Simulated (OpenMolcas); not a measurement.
# C4H12Ge (SMILES CC(C)C[GeH3]): methods side by side

C4H12Ge: 17 atoms, total charge 0, spin state singlet. As SMILES, `CC(C)C[GeH3]`. Geometry: relaxed at PBE0-D4/def2-TZVP. This is one conformer, not always the lowest.

Quantity: the HOMO–LUMO gap, in eV. The values are calculated.

```tsv
level	kind	program	value (eV)	CPU time
HF/6-31G* (spherical functions)	Hartree–Fock	OpenMolcas	15.23	18 s
SVWN5/6-31G* (spherical functions)	LDA	OpenMolcas	7.31	68 s
revPBE/6-31G* (spherical functions)	GGA	OpenMolcas	7.49	84 s
M06-L/6-31G* (spherical functions)	meta-GGA	OpenMolcas	8.23	93 s
r2SCAN/6-31G* (spherical functions)	meta-GGA	OpenMolcas	8.16	98 s
PBE0/6-31G* (spherical functions)	global hybrid	OpenMolcas	9.48	83 s
B2PLYP/6-31G* (spherical functions)	double hybrid	OpenMolcas	11.58	40 s
```

All-electron rows without a relativistic Hamiltonian named are non-relativistic. The values span 7.31 to 15.23 eV. Orbital gaps aren't excitation energies, and those of double hybrids come from the SCF part alone; they tend to grow with the share of exact exchange. Times are those of the runs behind each value, whatever else they computed, on shared processors: orders of magnitude only.

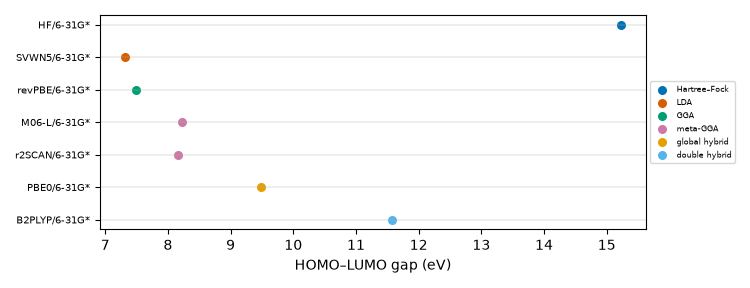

The values of the table, level by level.

Hardware used for the timed runs behind this: one thread of AMD EPYC 9R45 (Zen 5). The hosts were shared with other jobs.
